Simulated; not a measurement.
```sh
dft run in.yaml --threads 2 --pin off --events-out ev --progress --plain --max-ram 4352MiB
```

```yaml
crystal:
  periodic: [false, false, false]
  atoms:
    - {symbol: O, position_ang: [-1.426923, -0.180914, -0.947924]}
    - {symbol: C, position_ang: [-0.442499, -0.573823, -0.057811]}
    - {symbol: Si, position_ang: [0.314050, -1.699510, 1.002017]}
    - {symbol: C, position_ang: [0.694803, 0.226009, 0.398656]}
    - {symbol: H, position_ang: [-1.198241, 0.721652, -1.194488]}
    - {symbol: H, position_ang: [0.530496, 1.068424, 1.090672]}
    - {symbol: H, position_ang: [1.528315, 0.438164, -0.291124]}
basis:
  gaussian: {orbitals: "def2-TZVPPD.json"}
total_charge: -1
hamiltonian: {xc: pbe, dispersion: d4}
```

Describe the molecule in this file.

The species is C₂H₃OSi⁻. The point group is Cs. Coordination, clear cases only: 1 O bent.

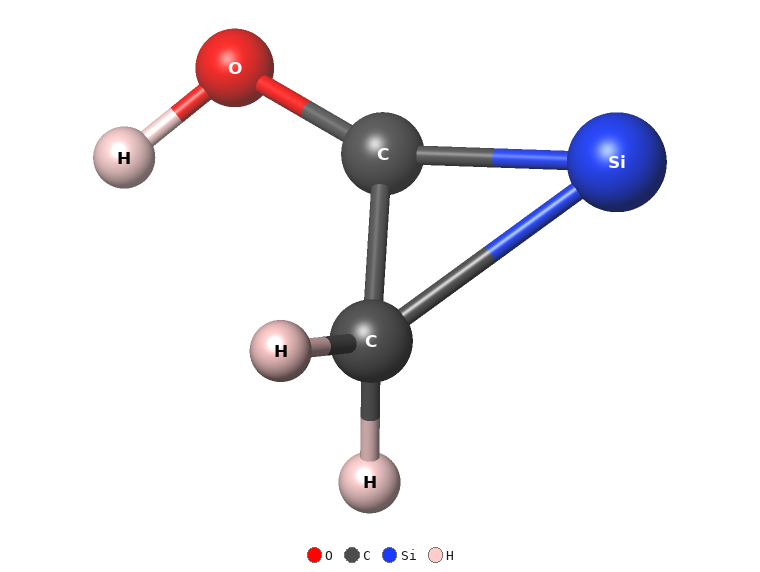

The PBE-D4/def2-TZVPPD run behind this (7 atoms in its input) took 2.1 s on 2 threads of Arm Neoverse V2. The host was shared, so the time is rough. The program was a development build.
